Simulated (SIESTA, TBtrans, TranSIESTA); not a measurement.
# Transport through 1 layer of LiF(001) between Ag(100) leads, first of a series, part 2 of 5

How does the conductance change along a series of junctions, the first being 1 layer of LiF(001) between Ag(100) leads? The current runs along the third cell vector; the first and last atoms are layers of the leads.

SIESTA 5.4.2, TranSIESTA 5.4.2 and TBtrans 5.4.2; PBE, numerical atomic orbitals (DZP), PseudoDojo norm-conserving files converted to PSML; Green functions with half-infinite leads (the session's first sound run).

So far. Step 2 (One principal layer of the lead): SIESTA lists orbital radii in bohr. The longest on the lead's atoms, 6.90 bohr, is 3.65 Å, so two such orbitals overlap up to 7.30 Å; the nearest atoms of layers two apart are 10.58 Å apart. The projectors of the pseudopotentials let the Hamiltonian reach a little farther than the overlap.

**3. Self-consistent junction, 0 V, 15 atoms, case layers 1**

This step: PBE, numerical atomic orbitals (DZP), PseudoDojo norm-conserving files converted to PSML; open system by non-equilibrium Green functions (TranSIESTA 5.4.2).

Now the junction itself. A periodic cycle gives a start, then the density is found from Green functions with open boundaries, summed on a complex contour that starts below the deepest valence shell.

DEV.fdf

```
SystemLabel DEV
NumberOfAtoms 15
NumberOfSpecies 3
%block ChemicalSpeciesLabel
  1 47 Ag
  2 9 F
  3 3 Li
%endblock ChemicalSpeciesLabel
LatticeConstant 1.0 Ang
%block LatticeVectors
  2.934493 0.000000 0.000000
  0.000000 2.934493 0.000000
  0.000000 0.000000 30.300000
%endblock LatticeVectors
AtomicCoordinatesFormat Ang
%block AtomicCoordinatesAndAtomicSpecies
  0.000000 0.000000 1.037500 1
  1.467247 1.467247 3.112500 1
  0.000000 0.000000 5.187500 1
  1.467247 1.467247 7.262500 1
  0.000000 0.000000 9.337500 1
  1.467247 1.467247 11.412500 1
  1.467247 1.467247 14.112500 2
  0.000000 0.000000 14.112500 3
  1.467247 1.467247 16.812500 1
  0.000000 0.000000 18.887500 1
  1.467247 1.467247 20.962500 1
  0.000000 0.000000 23.037500 1
  1.467247 1.467247 25.112500 1
  0.000000 0.000000 27.187500 1
  1.467247 1.467247 29.262500 1
%endblock AtomicCoordinatesAndAtomicSpecies
XC.Functional GGA
XC.Authors PBE
PAO.BasisSize DZP
PAO.EnergyShift 0.01 Ry
PAO.SplitNorm 0.15
Mesh.Cutoff 300 Ry
ElectronicTemperature 300 K
Spin non-polarized
MaxSCFIterations 200
SCF.MustConverge true
SCF.DM.Tolerance 0.002
SCF.H.Tolerance 0.03 eV
TS.SCF.DM.Tolerance 0.0001
TS.SCF.H.Tolerance 2.205e-04 Ry
SCF.Mixer.Method Pulay
SCF.Mixer.Weight 0.05
SCF.Mixer.History 10
WriteMullikenPop 1
PAO.Polarization.NonPerturbative true
%block kgrid.MonkhorstPack
  10 0 0 0.0
  0 10 0 0.0
  0 0 2 0.0
%endblock kgrid.MonkhorstPack
%block TS.Elecs
  Left
  Right
%endblock TS.Elecs
%block TS.Elec.Left
  HS ELEC.TSHS
  DM-init bulk
  chemical-potential Left
  semi-inf-direction -A3
  electrode-position 1
  bulk true
  Eta 0.0001 eV
  Out-of-core true
  tbt.Out-of-core false
%endblock TS.Elec.Left
%block TS.Elec.Right
  HS ELEC.TSHS
  DM-init bulk
  chemical-potential Right
  semi-inf-direction +A3
  electrode-position end -1
  bulk true
  Eta 0.0001 eV
  Out-of-core true
  tbt.Out-of-core false
%endblock TS.Elec.Right
%block TS.ChemPots
  Left
  Right
%endblock TS.ChemPots
%block TS.ChemPot.Left
  mu V/2
  contour.eq
    begin
      C-Left
      T-Left
    end
%endblock TS.ChemPot.Left
%block TS.Contour.C-Left
  part circle
  from -110.0 eV + V/2 to -10 kT + V/2
  points 40
  method g-legendre
%endblock TS.Contour.C-Left
%block TS.Contour.T-Left
  part tail
  from prev to inf
  points 10
  method g-fermi
%endblock TS.Contour.T-Left
%block TS.ChemPot.Right
  mu -V/2
  contour.eq
    begin
      C-Right
      T-Right
    end
%endblock TS.ChemPot.Right
%block TS.Contour.C-Right
  part circle
  from -110.0 eV - V/2 to -10 kT - V/2
  points 40
  method g-legendre
%endblock TS.Contour.C-Right
%block TS.Contour.T-Right
  part tail
  from prev to inf
  points 10
  method g-fermi
%endblock TS.Contour.T-Right
TS.Elecs.Neglect.Principal true
TS.Contours.Eq.Pole 2.5 eV
%block TS.Contours.nEq
  neq
%endblock TS.Contours.nEq
%block TS.Contour.nEq.neq
  part line
  from -|V|/2 - 5 kT to |V|/2 + 5 kT
  delta 0.02 eV
  method mid-rule
%endblock TS.Contour.nEq.neq
Diag.ParallelOverK true
SaveElectrostaticPotential true
DM.UseSaveDM true
SolutionMethod transiesta
TS.Voltage 0 eV
TS.SCF.dQ.Converge false
TS.Contours.nEq.Eta 0.005 eV
```

The run is started by

```sh
OMP_NUM_THREADS=1 mpirun -n 8 siesta DEV.fdf > s0.scf0.out
```

What it wrote:

```text
[set-up: chosen lines alone; mixer, timer, moment and ruler lines and repeats of a warning are left out throughout]
                           *  WELCOME TO SIESTA  *
reinit: Reading from file DEV.fdf
reinit: System Label: DEV
Semicore shell(s) with  8 electrons included in the valence for Ag
Semicore shell(s) with  2 electrons included in the valence for Li
# WARNING: This information might be incomplete!
siesta: System type = bulk
initatomlists: Number of atoms, orbitals, and projectors:     15   266   255
redata: Spin configuration                          = none
redata: Mesh Cutoff                                 =   300.0000 Ry
redata: Max. number of SCF Iter                     =      200
Total number of electrons:   257.000000
siesta: k-grid: Number of k-points = 116
Electrode: Left has very few k-points in the semi-infinite direction, at least 20 is recommended.
ts: Voltage                                         =    0.0000 Volts
ts: Electronic temperature                          =  300.000000 K
ts: Solution method                                 =    BTD
ts:           >> Electrodes <<
ts: >> Left
ts:   Semi-infinite direction for electrode         = negative wrt. E3
ts:   Chemical shift                                =    0.000000 eV
ts:   Electronic temperature                        =  300.000000 K
ts:   Bulk H, S in electrode region                 =    T
ts: >> Right
ts:   Semi-infinite direction for electrode         = positive wrt. E3
ts:   Chemical shift                                =    0.000000 eV
ts:   Electronic temperature                        =  300.000000 K
ts:   Bulk H, S in electrode region                 =    T
ts:            >> Residual contour <<
ts:    Number of poles                              =   16
ts:          >> Equilibrium contour <<
 Left principal cell is perfect!
 Right principal cell is perfect!
Attempting to read DM, EDM from TSDE file... Failed...
Attempting to read DM from file... Failed...
transiesta: Initialization run using siesta
InitMesh: MESH = 32 x 32 x 320 = 327680
InitMesh: Mesh cutoff (required, used) =   300.000   308.260 Ry
[...]
iscf     Eharris(eV)        E_KS(eV)     FreeEng(eV)     dDmax    Ef(eV) dHmax(eV)
   scf:    1   -55284.994001   -55559.939355   -55559.953586  1.528849 -0.573639128.494692
   scf:    2   -53717.427855   -55087.607880   -55087.643217  0.668373  1.625001364.299417
   scf:    3   -55741.826403   -55642.522081   -55642.537747  0.473020 -0.589555 42.574752
   scf:    4   -55687.527386   -55667.617925   -55667.629454  0.281648 -1.265616 34.685675
   scf:    5   -55696.330612   -55684.301005   -55684.312188  0.269389 -1.847716 10.471926
   scf:    6   -55690.277377   -55687.886003   -55687.897011  0.138999 -2.106169 18.770386
   scf:    7   -55688.770644   -55688.437247   -55688.447696  0.031098 -2.195512 18.279062
   scf:    8   -55691.868582   -55690.851163   -55690.858848  0.164291 -2.713399 10.631961
   scf:    9   -55690.464438   -55691.212068   -55691.219877  0.024873 -2.683728  4.912673
   scf:   10   -55691.002207   -55691.130272   -55691.138621  0.010884 -2.719415  7.767323
   scf:   11   -55691.423775   -55691.375126   -55691.382836  0.008759 -2.694536  0.701218
   scf:   12   -55691.352913   -55691.368003   -55691.375831  0.006574 -2.731587  1.579989
   scf:   13   -55691.336601   -55691.372256   -55691.379711  0.017804 -2.711862  1.648518
   scf:   14   -55691.376925   -55691.375141   -55691.382636  0.002757 -2.718333  1.381240
   scf:   15   -55691.298001   -55691.362955   -55691.371044  0.006885 -2.753359  2.184036
   scf:   16   -55691.362140   -55691.380970   -55691.388631  0.004448 -2.739205  0.825033
   scf:   17   -55691.384443   -55691.383231   -55691.390978  0.001240 -2.744888  0.316191
   scf:   18   -55691.383563   -55691.383575   -55691.391371  0.001111 -2.747266  0.021320
SCF Convergence by DM+H criterion
max |DM_out - DM_in|         :     0.0011106416
max |H_out - H_in|      (eV) :     0.0213195316
SCF cycle converged after 18 iterations
[...]
*  WELCOME TO TRANSIESTA  *
[...]
transiesta: Initializing bulk DM in electrodes.
[...]
transiesta: Charge distribution, target =    257.00000
Total charge                  [Q]  :    256.98221
Device                        [D]  :    104.66092
Left                          [E1] :    75.65120
Left                 / device [C1] :     0.32160
Right                         [E2] :    75.65120
Right                / device [C2] :     0.34849
Other                         [O]  :      0.34880
Excess charge                [dQ]  : -1.77854E-02
ts-q:         D        E1        C1        E2        C2         dQ
ts-q:   104.707    75.651     0.393    75.651     0.453  0.204E+00
[...]
iscf     Eharris(eV)        E_KS(eV)     FreeEng(eV)     dDmax    Ef(eV) dHmax(eV)
ts-scf:    1   -66798.091658   -66795.650474   -66795.650474  0.036971 -2.747266  5.448496
ts-q:   130.667    75.651     0.075    75.651   -53.657 -0.283E+02
ts-scf:    2    -5307.843782   -48892.919457   -48892.919457 18.761518 -2.747266**********
ts-q:   104.721    75.651    -0.524    75.651     0.353 -0.799E+00
[... further lines left out ...]
ts-q:   104.654    75.651     0.336    75.651     0.275 -0.845E-01
ts-scf:   16   -66791.896446   -66791.611512   -66791.611512  0.006193 -2.747266  4.594150
ts-q:   104.652    75.651     0.338    75.651     0.222 -0.138E+00
ts-scf:   17   -66789.335192   -66790.549556   -66790.549556  0.021663 -2.747266  7.543848
ts-q:   104.663    75.651     0.335    75.651     0.326 -0.251E-01
ts-scf:   18   -66794.243935   -66792.528043   -66792.528043  0.042517 -2.747266  1.374692
ts-q:   104.665    75.651     0.335    75.651     0.338 -0.104E-01
ts-scf:   19   -66792.963880   -66792.745897   -66792.745897  0.004791 -2.747266  0.602340
ts-q:   104.666    75.651     0.335    75.651     0.343 -0.472E-02
ts-scf:   20   -66792.901030   -66792.823011   -66792.823011  0.001804 -2.747266  0.307201
ts-q:   104.670    75.651     0.335    75.651     0.357  0.126E-01
ts-scf:   21   -66793.267152   -66793.047334   -66793.047334  0.005482 -2.747266  0.601709
ts-q:   104.667    75.651     0.335    75.651     0.344 -0.304E-02
ts-scf:   22   -66792.589263   -66792.823116   -66792.823116  0.004808 -2.747266  0.223135
ts-q:   104.666    75.651     0.335    75.651     0.343 -0.502E-02
ts-scf:   23   -66792.776560   -66792.800159   -66792.800159  0.000619 -2.747266  0.321947
ts-q:   104.669    75.651     0.335    75.651     0.354  0.847E-02
ts-scf:   24   -66793.205958   -66793.003993   -66793.003993  0.004112 -2.747266  0.388841
ts-q:   104.667    75.651     0.335    75.651     0.348  0.708E-03
ts-scf:   25   -66792.790624   -66792.898868   -66792.898868  0.002406 -2.747266  0.017135
ts-q:   104.667    75.651     0.335    75.651     0.348  0.104E-02
ts-scf:   26   -66792.911800   -66792.905297   -66792.905297  0.000122 -2.747266  0.000838
ts-q:   104.667    75.651     0.335    75.651     0.348  0.108E-02
ts-scf:   27   -66792.907047   -66792.906168   -66792.906168  0.000012 -2.747266  0.002890
SCF Convergence by DM+H criterion
max |DM_out - DM_in|         :     0.0000117157
max |H_out - H_in|      (eV) :     0.0028903624
     Q(TS) - Q(dev)          :     0.0010752677
SCF cycle converged after 27 iterations
[...]
siesta: E_KS(eV) =           -55691.3316
[...]
Max    0.207039    constrained
[...]
Max    0.207039    constrained
[...]
transiesta: Charge distribution, target =    257.00000
Total charge                  [Q]  :    257.00108
Device                        [D]  :    104.66739
Left                          [E1] :    75.65120
Left                 / device [C1] :     0.33464
Right                         [E2] :    75.65120
Right                / device [C2] :     0.34784
Other                         [O]  :      0.34880
Excess charge                [dQ]  :  1.07527E-03
[...]
siesta: Final energy (eV):
siesta:  Band Struct. =   -8179.794595
siesta:       Kinetic =   19320.427348
siesta:       Hartree =   21891.432796
siesta:         Edftu =       0.000000
siesta:       Eso     =       0.000000
siesta:    Ext. field =       0.000000
siesta:         Exch. =   -7927.366282
siesta:         Corr. =    -458.267450
siesta:     Bulk bias =       0.000000
siesta:   Exch.-corr. =   -8385.633733
siesta:  Ion-electron =  -64201.491942
siesta:       Ion-ion =  -24316.066103
siesta:       Ekinion =       0.000000
siesta: D3 dispersion =       0.000000
siesta:         Total =  -55691.331634
ts:         E-dN  =       0.000000
ts:     Band Stru =   -3258.708514
ts:       Kinetic =    7795.392973
ts:      Ion-elec =  -63778.032102
ts:         Total =  -66792.906168
siesta:         Fermi =      -2.747266
siesta: Atomic forces (eV/Ang):
siesta:      1    0.000001    0.000001   -0.000585
siesta:      2   -0.000001   -0.000001   -0.000603
siesta:      3    0.000001    0.000001    0.005347
siesta:      4   -0.000001   -0.000001    0.003814
siesta:      5    0.000001    0.000001    0.207039
siesta:      6   -0.000001   -0.000001   -0.134370
siesta:      7   -0.000000    0.000001   -0.002039
siesta:      8    0.000000   -0.000002    0.000211
siesta:      9   -0.000001   -0.000001    0.132326
siesta:     10    0.000001    0.000001   -0.158683
siesta:     11   -0.000001   -0.000001    0.077748
siesta:     12    0.000001    0.000001   -0.148584
siesta:     13   -0.000002   -0.000002    0.018359
siesta:     14    0.000001    0.000001    0.001282
siesta:     15   -0.000002   -0.000002    0.000519
siesta: ----------------------------------------
siesta:    Tot   -0.000004   -0.000004    0.001779
[...]
WARNING: BASIS_ENTHALPY and BASIS_HARRIS_ENTHALPY files are deprecated. They will be removed in future releases.
[...]
Mulliken Atomic Populations:
Atom #   charge [q] valence [e]  Species
     1    -0.000000   19.000000  Ag
     2    -0.000000   19.000000  Ag
     3    -0.000021   19.000021  Ag
     4     0.007098   18.992902  Ag
     5    -0.072404   19.072404  Ag
     6     0.117016   18.882984  Ag
     7    -0.284884    7.284884  F
     8     0.180666    2.819334  Li
     9     0.116734   18.883266  Ag
    10    -0.060321   19.060321  Ag
    11    -0.005439   19.005439  Ag
    12     0.000400   18.999600  Ag
    13     0.000078   18.999922  Ag
    14     0.000000   19.000000  Ag
    15     0.000000   19.000000  Ag
--------------------
 Total    -0.001075
[...]
Job completed
Job completed
```

Run time: 2 min. Hardware: 8 MPI ranks of Arm Neoverse V1, shared host; peak memory 1.7 GiB.

This step gave:

```
orbitals                         : 266
excess charge of the open region : 0.00108 e
```

The potential energy less E_F, planar mean oscillates, so the rows of the table below give means over windows of 2.08 Å about each position, cut where the curve ends. Its maxima inside the range that stand out by 2 % of the span (Å: eV): 2.1: -0.548, 4.2: -0.548, 6.2: -0.547, 8.2: -0.613, 10.4: -0.550, 13.0: 2.26, 15.3: 2.27, 17.8: -0.562, 19.9: -0.556, 22.0: -0.554, 24.1: -0.546, 26.1: -0.547, 28.2: -0.548. Its minima: 1.0: -23.9, 3.1: -23.9, 5.2: -23.9, 7.3: -23.8, 9.4: -23.8, 11.5: -23.8, 14.1: -11.6, 16.9: -23.8, 18.9: -23.7, 20.9: -23.8, 23.0: -23.8, 25.1: -23.9, 27.2: -23.9, 29.3: -23.9.

Electrostatic, planar mean. The potential energy less E_F, planar mean by z; means over each step:

```
z (Å)  potential energy less E_F, planar mean (eV)
 1.04                                        -10.2
 3.12                                        -10.3
 5.20                                        -10.2
 7.28                                        -10.2
 9.36                                        -10.3
11.44                                       -10.00
13.52                                        -2.59
15.60                                        -2.31
17.68                                        -10.3
19.76                                        -10.3
21.84                                        -10.3
23.92                                        -10.3
26.00                                        -10.3
28.08                                        -10.3
30.16                                        -12.7
```

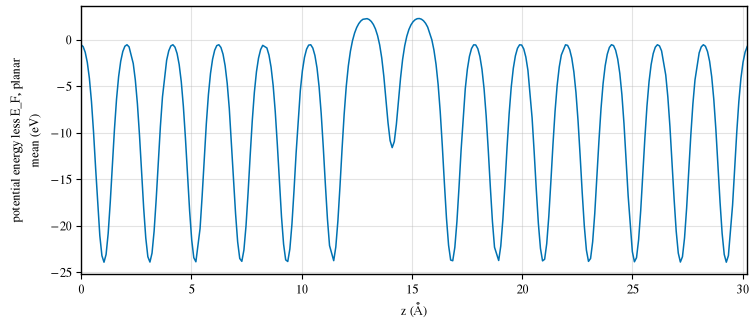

Potential energy less E_F, planar mean against z.

The open region is not held to a fixed charge; it ends 0.0011 electron over neutrality, which is small.

(Part 2 of 5 ends here.)

[Logs are printed without paths, hosts, clocks, repeated set-up lines and the standing remarks that a program may print on its own settings, such as how far it seeks lower states.]

[Hosts, paths, dates, database ids (printed as entryN), source tags and the programs' standing remarks are cut or masked in the printed files.]

[The hand estimate by Mott's formula is printed only where it lies within 25 % of the full integral.]
